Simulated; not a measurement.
# GaAs/GaP superlattices of n and n bilayers along [001]: modes against thickness

Aim: how do the zone-centre modes of GaAs/GaP superlattices of n and n bilayers along [001] change with n?

Main program and level: unnamed code; DFT LDA, scalar-relativistic, plane waves, PAW; PAW set soft_1.

The structure was built from a prototype and need not be the compound's stable phase.

### Step 1. The structure

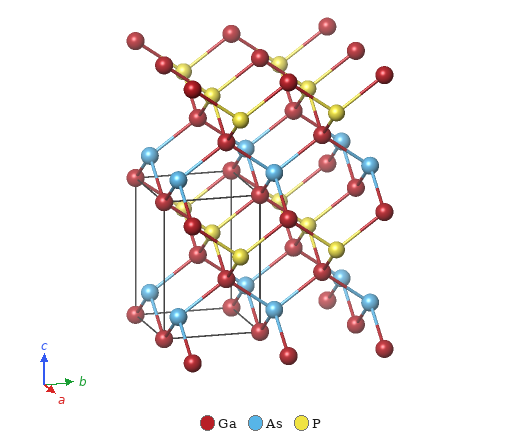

The cell as given, slightly off an axis (gallium red, arsenic blue, phosphorus yellow). 2×2×2 cells are drawn. Some periodic images of atoms are drawn too.

As a file:

```cif
data_structure
_symmetry_space_group_name_H-M 'P 1'
_symmetry_Int_Tables_number 1
_cell_length_a 3.9244
_cell_length_b 3.9244
_cell_length_c 5.5500
_cell_angle_alpha 90.000
_cell_angle_beta 90.000
_cell_angle_gamma 90.000
_cell_volume 85.48
loop_
_atom_site_label
_atom_site_type_symbol
_atom_site_fract_x
_atom_site_fract_y
_atom_site_fract_z
_atom_site_occupancy
Ga1 Ga 0.00000 0.00000 0.00000 1
As2 As 0.50000 0.00000 0.25000 1
Ga3 Ga 0.50000 0.50000 0.50000 1
P4 P 0.00000 0.50000 0.75000 1
```

### Step 2. First relaxation: n = 1

Lattice and positions are set free, within the symmetry that the program keeps.

The cell for n = 1 and its atoms are relaxed.

input.yaml

```yaml
crystal:
  lattice:
    - [3.92444, 0.0, 0.0]
    - [0.0, 3.92444, 0.0]
    - [0.0, 0.0, 5.55]
  atoms:
    - { symbol: Ga, position: [0.0, 0.0, 0.0] }
    - { symbol: As, position: [0.5, 0.0, 0.25] }
    - { symbol: Ga, position: [0.5, 0.5, 0.5] }
    - { symbol: P, position: [0.0, 0.5, 0.75] }
kpoints:
  mp_grid: { grid: [8, 8, 6] }
hamiltonian:
  xc: lda
  pseudopotentials: { kind: paw, paw: { folder: soft_1 }, xc_functional: pbe }
scf:
  occupations: { method: gaussian, width: 0.02 }
output:
  forces: true
  stress: true
  eigenvalues: true
relax:
  adjacent_minimum: "off"
  f_tol: 0.004
  max_steps: 80
  cell: { stress_tol: 0.04 }
```

Launch:

```bash
$ dft run input.yaml --threads 8 --pin off --max-ram 20480MiB --backend cpu --events-out ev --progress --plain --runs-dir out
```

Numbers of over 12 decimals in the logs are rounded to 6 here.

The log of the run:

```text
Engine: dft, aarch64-unknown-linux-gnu
Pseudopotentials: kind: paw
Pseudopotential: Ga, paw, valence charge 13, recommended cutoff 420 eV (normal), soft_1/Ga.paw
Pseudopotential: As, paw, valence charge 15, recommended cutoff 420 eV (normal), soft_1/As.paw
Pseudopotential: P, paw, valence charge 5, recommended cutoff 420 eV (normal), soft_1/P.paw
Functional definition: SPW92
[...]
cell:  # Å, volume = 82.9844 Å³
    - [3.885649, 0, -2.1758476254018423e-18]
    - [0, 3.885649, 0]
    - [-3.0771152880360593e-18, 0, 5.496286]
  atoms:
    - { symbol: Ga, position: [3.4266709873900177e-19, 0, -0.00872985] }
    - { symbol: As, position: [0.500000, 0, 0.25] }
    - { symbol: Ga, position: [0.500000, 0.500000, 0.508730] }
    - { symbol: P, position: [0, 0.500000, 0.75] }
[key lines of the parts left out:]
SCF converged after 6 iterations
Free energy (F): -12915.046886 eV
Fermi energy:    8.217890 eV
P = ⅓ Tr σ = 0.0014 GPa (0.014 kbar)
```

Run time: 12 s. Hardware: 8 threads of Arm Neoverse V1, shared host; peak memory 0.52 GiB.

Step by step:

```csv
step,energy less that of the first step (eV),largest force component (eV/Å),pressure (GPa),volume (Å³)
1,0.0000,0.6844,-2.12,85.48
2,-0.0496,0.0082,-0.64,83.66
3,-0.0510,0.0204,-0.10,83.08
4,-0.0511,0.0002,0.00,82.98
5*,-0.0507,0.0002,0.00,82.98
```

Relaxation steps marked * repeat the geometry before them on a plane-wave basis chosen anew for their cell, so energy and pressure can jump there.

The run keeps the 8 symmetry operations that it works with, so distortions that break them were not tested.

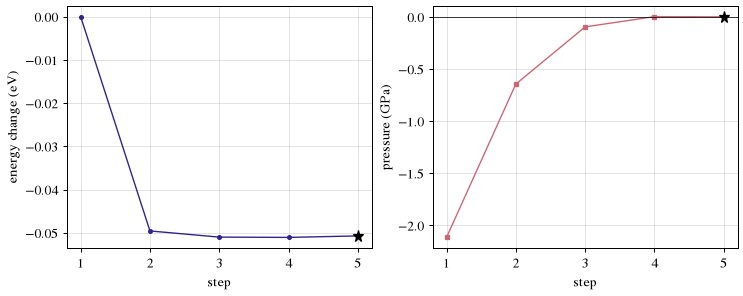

Energy and pressure along the relaxation. Stars mark steps on a basis chosen anew.

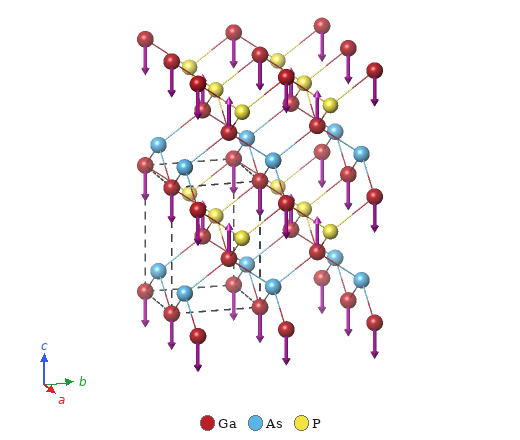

Displacements in the relaxation, exaggerated, measured against the changing cell; the longest in the cell stands for 0.05 Å. 2×2×2 cells are drawn. Some periodic images of atoms are drawn too.

```csv
"conventional cell, symmetrised",before,after,change
a (Å),3.924,3.886,-1.0 %
b (Å),3.924,3.886,-1.0 %
c (Å),5.550,5.496,-1.0 %
volume (Å³/atom),21.37,20.75,-2.9 %
```

The atoms that moved most (Å, as changes of fractional coordinates times the final cell):

```csv
atom,dx,dy,dz,length
Ga1,0.000,0.000,-0.048,0.048
Ga3,0.000,0.000,0.048,0.048
```

Final coordinates:

```xyz
4
Lattice="3.8856 0.0000 0.0000 0.0000 3.8856 0.0000 0.0000 0.0000 5.4963" Properties=species:S:1:pos:R:3 pbc="T T T"
Ga    0.0000    0.0000   -0.0480
As    1.9428    0.0000    1.3741
Ga    1.9428    1.9428    2.7961
P     0.0000    1.9428    4.1222
```

Numbers from this step:

- pressure: 0.001379 GPa
- gap on the k-mesh: 1.073 eV
- volume per atom: 20.75 Å³

The relaxation ends at 20.75 Å³/atom.

The cell shrank by 2.9 % in volume. First to last step the energy falls by 0.051 eV, across changes of basis; the largest move, 0.048 Å, is that of Ga1 and 1 other atom alike.

### Step 3. A member of the series: n = 1

The relaxation for n = 1 is finished with tight tolerances.

input.yaml, the sections that differ from step 2:

```yaml
crystal:
  lattice:
    - [3.885648514, 0.0, 0.0]
    - [0.0, 3.885648514, 0.0]
    - [0.0, 0.0, 5.4962863146]
  atoms:
    - { symbol: Ga, position: [0.0, 0.0, -0.008729852] }
    - { symbol: As, position: [0.5, 0.0, 0.25] }
    - { symbol: Ga, position: [0.5, 0.5, 0.508729852] }
    - { symbol: P, position: [0.0, 0.5, 0.75] }
scf:
  occupations: { method: fixed }
relax:
  adjacent_minimum: "off"
  f_tol: 0.001
  max_steps: 60
  cell: { stress_tol: 0.01 }
# kpoints, hamiltonian, output: as in step 2
```

The log of the run:

```text
[...]
Crystal: 4 atoms, lattice volume = 82.984 Å³
Basis set: ecut = 420 eV, 1659 PW (Γ)
Bands: 28, of which v1, the nominal top of the filled ones, is band 23 counted from 1 (22 counted from 0)
Symmetry: 8 space group operations
[...]
k-points: 60 of 384 (time reversal used)
[...]
--- Relaxed structure (1 steps of the walk, 1 accepted, 1 SCFs on fresh bases) ---
[...]
cell:  # Å, volume = 82.9844 Å³
    - [3.885648514, 0.0, 0.0]
    - [0.0, 3.885648514, 0.0]
    - [0.0, 0.0, 5.4962863146]
  atoms:
    - { symbol: Ga, position: [0.0, 0.0, -0.008729852] }
    - { symbol: As, position: [0.5, 0.0, 0.250000] }
    - { symbol: Ga, position: [0.5, 0.5, 0.508730] }
    - { symbol: P, position: [0.0, 0.5, 0.750000] }
[key lines of the parts left out:]
SCF converged after 7 iterations
Free energy (F): -12915.046886 eV
Fermi energy:    7.681462 eV
P = ⅓ Tr σ = 0.0014 GPa (0.014 kbar)
```

It took 5 s on 8 threads; peak memory 0.49 GiB; 37 s of CPU time.

Little changed from the start: no atom moved by 0.005 Å and no cell edge by 0.1 %.

Numbers from this step:

```
pressure : 0.001377 GPa
```

The largest force component left is 0.22 meV/Å.

### Step 4. Zone-centre modes of the member: n = 1

The zone-centre modes follow for n = 1, with the response to a field.

Edit input.yaml of step 3 so:

```diff
@@ -18,9 +18,6 @@
 output:
-  forces: true
-  stress: true
   eigenvalues: true
-relax:
-  adjacent_minimum: "off"
-  f_tol: 0.001
-  max_steps: 60
-  cell: { stress_tol: 0.01 }
+phonons:
+  method: dfpt
+  dielectric: true
+  rigid_motions: translations
```

The log of the run:

```text
[...]
Crystal: 4 atoms, lattice volume = 82.984 Å³
Basis set: ecut = 420 eV, 1659 PW (Γ), exchange–correlation on 60×60×80 points (8 copies of the dense FFT grid, shifted against one another)
Bands: 28, of which v1, the nominal top of the filled ones, is band 23 counted from 1 (22 counted from 0)
Symmetry: 8 space group operations
k-points: 196 of 384 (irreducible under 1 space group operation, time reversal used)
[...]
SCF iter   1: F=—  HF=-12915.413327 eV  |F-HF|=—  |Δ(HF+E_count)|=         —  Δρ=4.45e-2  dr2=1.24e0  ethr=3.10e-3  ⟨swp⟩=5.2  Hψ=21119  notcnv=0  defer=558
[...]
SCF iter  11: F=-12915.046887 eV  HF=-12915.046887 eV  |F-HF|=1.09e-11  |Δ(HF+E_count)|=  2.62e-10  Δρ=2.19e-7  dr2=4.75e-11  ethr=1.00e-12  ⟨swp⟩=14.5  Hψ=39911  notcnv=0
SCF 1 converged in 11 iterations: F = -12915.046887 eV  dr2 = 4.75e-11
[...]
DFPT response loops at Γ: preconditioner auto → Resta (q_TF=auto, 2.473 Å⁻¹)  ε∞=7.5 (no band partly filled); β = 1.00, the filter's whole step (`scf.mixing.beta` (0.50) is not read by the response loops at its default; to damp them type it under 1.00, their step now; it binds the ground state too); Broyden in place of MSR1
── the response to a field inside a basis, on 12×12×10 k-points: an SCF that follows is theirs, and a resumed run solves both again ──
Bands: 24, of which v1, the nominal top of the filled ones, is band 23 counted from 1 (22 counted from 0)
k-points: 105
[...]
Eigensolver: Dense (105 Hₖ)
SCF iter   1: F=—  HF=-12915.042996 eV  |F-HF|=—  |Δ(HF+E_count)|=         —  Δρ=1.40e-4  dr2=9.79e-6  ethr=1.00e-1
[...]
SCF iter   4: F=-12915.042993 eV  HF=-12915.042993 eV  |F-HF|=1.41e-8  |Δ(HF+E_count)|=   5.29e-7  Δρ=5.97e-6  dr2=2.61e-8  ethr=4.06e-10
SCF 1 converged in 4 iterations: F = -12915.042993 eV  dr2 = 2.61e-8
[...]
WARN: field response: ε∞ stands inside a basis, on 12×12×10 points; the force constants stand on the 8×8×6 k-mesh, whose period is 8.46 times the interband length at k = (0.0000, 0.0000, 0.0000), direct gap 1.110 eV, under 14: take them and everything formed from them as unconverged, and compare with a denser kpoints.mp_grid
SCF converged after 11 iterations
Free energy (F): -12915.046887 eV
[...]
Internal energy: -12915.046887 eV  (E = F + TS)
E sigma→0 (E₀):  -12915.046887 eV
Fermi energy:    7.681464 eV
[...]
--- Band table (eV; the first three rows and the last of 196) ---
  k-point 0: bands = [... 19 lower, 4.8217, 7.6469, 7.6815, 7.6815, 8.7912, 9.0564, 9.1991, 11.3929, ... 1 higher]
  k-point 1: bands = [... 19 lower, 4.9378, 6.5859, 7.3331, 7.3331, 8.9520, 9.5445, 9.8589, 11.1218, ... 1 higher]
  k-point 2: bands = [... 19 lower, 5.2698, 5.2698, 6.6395, 6.6395, 9.1107, 10.0326, 10.5335, 11.0986, ... 1 higher]
  k-point 195: bands = [... 19 lower, 3.9236, 3.9236, 4.0774, 4.0896, 12.2423, 12.3308, 12.4338, 12.4338, ... 1 higher]
--- Phonons (Γ-DFPT): 7 representative perturbations + reference, on 196 of 384 k-points (Σ response iterations 26) ---
  k mesh reduced under 1 symmetry operation, with k and −k counted as one. Each operation leaves every solved perturbation unchanged. A smaller set is not considered because the run solves the response to a homogeneous field
  ASR residual: 2.079e-4 → 0.000e0 eV/Å²; symmetrization residual: 8.327e-6 eV/Å²
  ASR residual per site (eV/Å²): 1.55e-4 2.08e-4 1.55e-4 7.99e-5
  Γ frequencies (cm⁻¹): 0.00 0.00 0.00 87.63 87.63 243.35 255.70 269.21 269.21 351.99 352.61 352.61
  ε∞ (high-frequency dielectric tensor):
       11.947773     0.000000     0.000000
        0.000000    11.947773    -0.000000
        0.000000    -0.000000    11.936594
  ε⁰ (static dielectric tensor: ions relaxed, cell fixed):
       13.813063     0.000000     0.000000
        0.000000    13.813063    -0.000000
        0.000000    -0.000000    13.772636
  ε⁰ − ε∞ (ionic part):
        1.865290     0.000000     0.000000
        0.000000     1.865290    -0.000000
        0.000000    -0.000000     1.836043
  softest optical mode at Γ: 87.63 cm⁻¹; the repairs (sum rule, projections) moved no ω² at Γ by more than (1.28 cm⁻¹)²
  Born effective charges Z* (e; rows j = field, columns β = displacement):
    site 0:
         2.06987    0.00000    0.00000
         0.00000    2.02853   -0.00000
         0.00000   -0.00000    2.05539
    site 1:
        -1.84518    0.00000   -0.00000
         0.00000   -1.84518   -0.00000
        -0.00000   -0.00000   -2.01938
    site 2:
         2.02853    0.00000    0.00000
         0.00000    2.06987   -0.00000
         0.00000   -0.00000    2.05539
    site 3:
        -2.25322   -0.00000   -0.00000
        -0.00000   -2.25322    0.00000
        -0.00000    0.00000   -2.09140
  Z* charge neutrality: 9.620e-4 e pre-enforcement
  solved inside a basis spanned on kpoints, on 12×12×10 k-points transformed towards the longest dipole: ε∞ is read to err by 3.8e-2, Z* by 1.6e-2 e (field_mesh: kpoints solves on kpoints); Z* is corrected for what the basis lacks
  optical modes at Γ without the LO–TO term, one row a degenerate level:
      ω (cm⁻¹)  modes    IR ((D/Å)²/amu)
         87.63      2             0.0046
        243.35      1             0.0000
        255.70      1             1.7221
        269.21      2             3.8537
        351.99      1             5.5873
        352.61      2            11.3602
  optical modes at Γ + LO–TO along q̂ = [1.0000, 0.0000, 0.0000]:
      ω (cm⁻¹)  modes    IR ((D/Å)²/amu)
         87.63      1             0.0023
         87.65      1             0.0017
        243.35      1             0.0000
        255.70      1             1.7221
        269.21      1             1.9268
        275.29      1             1.2133
        351.99      1             5.5873
        352.61      1             5.6801
        370.65      1             6.3943
  optical modes at Γ + LO–TO along q̂ = [0.0000, 1.0000, 0.0000]:
      ω (cm⁻¹)  modes    IR ((D/Å)²/amu)
         87.63      1             0.0023
         87.65      1             0.0017
        243.35      1             0.0000
        255.70      1             1.7221
        269.21      1             1.9268
        275.29      1             1.2133
        351.99      1             5.5873
        352.61      1             5.6801
        370.65      1             6.3943
  optical modes at Γ + LO–TO along q̂ = [0.0000, 0.0000, 1.0000]:
      ω (cm⁻¹)  modes    IR ((D/Å)²/amu)
         87.63      2             0.0046
        243.35      1             0.0000
        261.59      1             1.1517
        269.21      2             3.8537
        352.61      2            11.3602
        369.58      1             6.1578
```

The job ended after 95 s (8 threads; peak memory 2.2 GiB; 12 min of CPU time).

Numbers from this step:

```yaml
sum_rule_residual_before_enforcement: 2.08e-4 eV/Å²
miss_of_the_charge_sum_rule: 9.62e-4 e
estimated_error_of_the_dielectric_tensor: 0.03762
estimated_error_of_the_born_charges: 0.01645 e
point_group: -42m
mean_high_frequency_dielectric_constant: 11.94
largest_born_charge_third_of_the_trace: -2.199 e
mean_static_dielectric_constant: 13.80
top_of_the_zone_centre_spectrum_with_the_field: 370.6 cm⁻¹
highest_mode_at_the_zone_centre_of_this_cell_no_lo_to_term: 352.6 cm⁻¹
lowest_mode_at_the_zone_centre_of_this_cell_translations_apart: 87.63 cm⁻¹
```

Without the LO-TO term. Patterns of degenerate modes are one choice out of their space. The modes at Γ (shares of kinetic energy by element, %):

```csv
mode,frequency (cm⁻¹),symmetry,Ga %,As %,P %
1,0.0,acoustic,57,31,13
2,0.0,acoustic,57,31,13
3,0.0,acoustic,57,31,13
4,87.6,E,69,18,13
5,87.6,E,69,18,13
6,243.3,A1,100,0,0
7,255.7,B2,24,69,6
8,269.2,E,48,52,1
9,269.2,E,48,52,1
10,352.0,B2,19,0,81
11,352.6,E,26,0,74
12,352.6,E,26,0,74
```

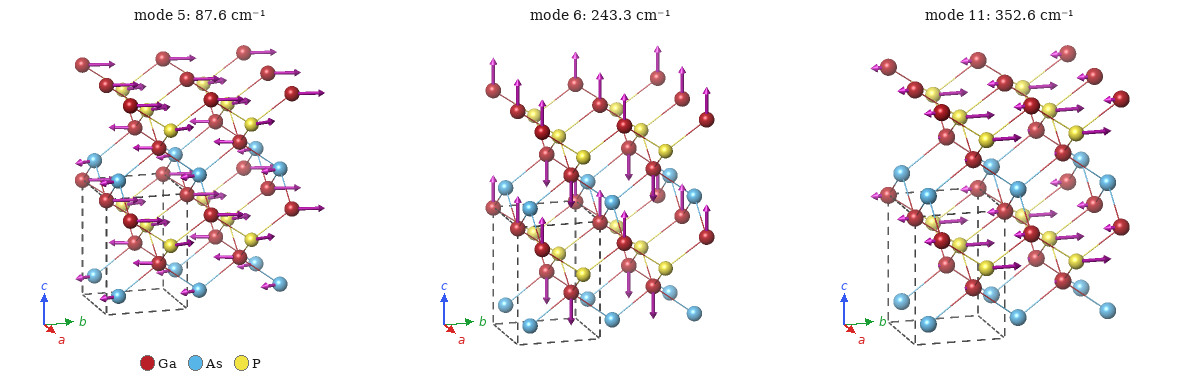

Displacement patterns of modes 5, 6 and 11 at Γ; arrows are exaggerated. 2×2×2 cells are drawn. Some periodic images of atoms are drawn too.

Levels of the cell without the LO-TO term. Infrared lines, with heights relative to the strongest:

```csv
position (cm⁻¹),relative intensity
88,0.0
243,0.0
256,15
269,34
352,49
353,100
```

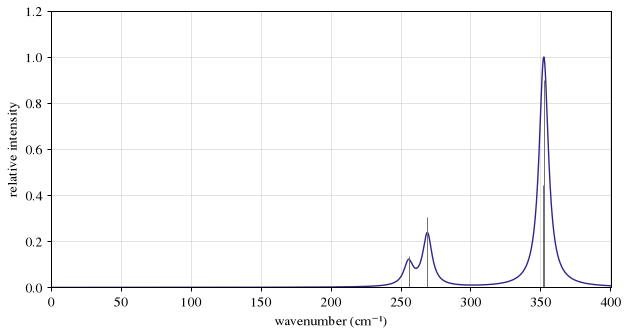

The infrared spectrum, broadened with Lorentzians of width 8 cm⁻¹; bars mark the lines.

Without the field, and with the three translations set apart, the lowest mode of the cell is real, 87.6 cm⁻¹, and the highest lies at 352.6 cm⁻¹.

The log warns of the k mesh: “the force constants stand on the 8×8×6 k-mesh, whose period is 8.46 times the interband length at k = (0.0000, 0.0000, 0.0000), direct gap 1.110 eV, under 14: take them and everything formed from them as unconverged”. So the frequencies of this run count as unconverged too.

### Step 5. First relaxation: n = 3

The cell for n = 3 and its atoms are relaxed.

System of this step: Ga2AsP. Symmetry: P-4m2, No. 115, tetragonal system. Conventional cell: a = 3.924 Å, b = 3.924 Å, c = 16.650 Å, α = 90.00°, β = 90.00°, γ = 90.00°. Nearest to Ga lie 2 P at 2.40 Å and 2 As at 2.40 Å. As has 4 Ga at 2.40 Å nearest. Ga has 4 As at 2.40 Å nearest. P has 4 Ga at 2.40 Å nearest. Nearest to Ga lie 4 P at 2.40 Å. Farther neighbours are not listed.

input.yaml

```yaml
crystal:
  lattice:
    - [3.92444, 0.0, 0.0]
    - [0.0, 3.92444, 0.0]
    - [0.0, 0.0, 16.65]
  atoms:
    - { symbol: Ga, position: [0.0, 0.0, 0.0] }
    - { symbol: As, position: [0.5, 0.0, 0.083333] }
    - { symbol: Ga, position: [0.5, 0.5, 0.166667] }
    - { symbol: As, position: [0.0, 0.5, 0.25] }
    - { symbol: Ga, position: [0.0, 0.0, 0.333333] }
    - { symbol: As, position: [0.5, 0.0, 0.416667] }
    - { symbol: Ga, position: [0.5, 0.5, 0.5] }
    - { symbol: P, position: [0.0, 0.5, 0.583333] }
    - { symbol: Ga, position: [0.0, 0.0, 0.666667] }
    - { symbol: P, position: [0.5, 0.0, 0.75] }
    - { symbol: Ga, position: [0.5, 0.5, 0.833333] }
    - { symbol: P, position: [0.0, 0.5, 0.916667] }
kpoints:
  mp_grid: { grid: [8, 8, 2] }
hamiltonian:
  xc: lda
  pseudopotentials: { kind: paw, paw: { folder: soft_1 }, xc_functional: pbe }
scf:
  occupations: { method: gaussian, width: 0.02 }
output:
  forces: true
  stress: true
  eigenvalues: true
relax:
  adjacent_minimum: "off"
  f_tol: 0.004
  max_steps: 80
  cell: { stress_tol: 0.04 }
```

The log of the run:

```text
[...]
Crystal: 12 atoms, lattice volume = 256.430 Å³
Basis set: ecut = 420 eV, 5095 PW (Γ)
Bands: 83, of which v1, the nominal top of the filled ones, is band 69 counted from 1 (68 counted from 0)
Symmetry: 8 space group operations
[...]
k-points: 30 of 128
[...]
- { symbol: Ga, position: [0.5, 0.5, 0.163626] }
    - { symbol: As, position: [0, 0.5, 0.25] }
    - { symbol: Ga, position: [0, 0.0, 0.336374] }
    - { symbol: As, position: [0.5, 0.0, 0.422588] }
    - { symbol: Ga, position: [0.5, 0.5, 0.508962] }
    - { symbol: P, position: [0, 0.5, 0.589254] }
    - { symbol: Ga, position: [0, 0.0, 0.669697] }
    - { symbol: P, position: [0.5, 0.0, 0.750000] }
    - { symbol: Ga, position: [0.5, 0.5, 0.830303] }
    - { symbol: P, position: [0, 0.5, 0.910746] }
[key lines of the parts left out:]
SCF converged after 6 iterations
Free energy (F): -38745.149065 eV
Fermi energy:    8.254728 eV
P = ⅓ Tr σ = -0.0003 GPa (-0.003 kbar)
```

The job ended after 53 s (8 threads; peak memory 1.4 GiB; 7 min of CPU time).

Relaxation path:

```csv
step,energy less that of the first step (eV),largest force component (eV/Å),pressure (GPa),volume (Å³)
1,0.0000,0.7081,-2.10,256.43
2,-0.1665,0.0551,-0.57,250.80
3,-0.1704,0.0152,-0.13,249.43
4,-0.1707,0.0027,0.00,249.03
5*,-0.1697,0.0028,0.00,249.03
```

Relaxation steps marked * repeat the geometry before them on a plane-wave basis chosen anew for their cell, so energy and pressure can jump there.

Forces are held to the 8 operations that the run works with; a distortion that breaks them can't arise in this run.

```csv
"conventional cell, symmetrised",before,after,change
a (Å),3.924,3.887,-1.0 %
b (Å),3.924,3.887,-1.0 %
c (Å),16.650,16.483,-1.0 %
volume (Å³/atom),21.37,20.75,-2.9 %
```

The atoms that moved most (Å, as changes of fractional coordinates times the final cell):

```csv
atom,dx,dy,dz,length
Ga7,0.000,0.000,0.148,0.148
Ga1,0.000,0.000,-0.148,0.148
As2,0.000,0.000,-0.098,0.098
As6,0.000,0.000,0.098,0.098
P8,0.000,0.000,0.098,0.098
P12,0.000,0.000,-0.098,0.098
Ga5,0.000,0.000,0.050,0.050
Ga3,0.000,0.000,-0.050,0.050
```

Final coordinates:

```cif
data_structure
_symmetry_space_group_name_H-M 'P 1'
_symmetry_Int_Tables_number 1
_cell_length_a 3.8869
_cell_length_b 3.8869
_cell_length_c 16.4829
_cell_angle_alpha 90.000
_cell_angle_beta 90.000
_cell_angle_gamma 90.000
_cell_volume 249.03
loop_
_atom_site_label
_atom_site_type_symbol
_atom_site_fract_x
_atom_site_fract_y
_atom_site_fract_z
_atom_site_occupancy
Ga1 Ga 0.00000 0.00000 0.99104 1
As2 As 0.50000 0.00000 0.07741 1
Ga3 Ga 0.50000 0.50000 0.16363 1
As4 As 0.00000 0.50000 0.25000 1
Ga5 Ga 0.00000 0.00000 0.33637 1
As6 As 0.50000 0.00000 0.42259 1
Ga7 Ga 0.50000 0.50000 0.50896 1
P8 P 0.00000 0.50000 0.58925 1
Ga9 Ga 0.00000 0.00000 0.66970 1
P10 P 0.50000 0.00000 0.75000 1
Ga11 Ga 0.50000 0.50000 0.83030 1
P12 P 0.00000 0.50000 0.91075 1
```

Numbers from this step:

```yaml
pressure: -2.98e-4 GPa
gap_on_the_k_mesh: 1.103 eV
```

The relaxation ends at 20.75 Å³/atom.

(Continued in part 2 of 2.)

[Logs are printed without paths, hosts, clocks, repeated set-up lines and the standing remarks that a program may print on its own settings, such as how far it seeks lower states.]

[Hosts, paths, dates, database ids (printed as entryN), source tags and the programs' standing remarks are cut or masked in the printed files.]
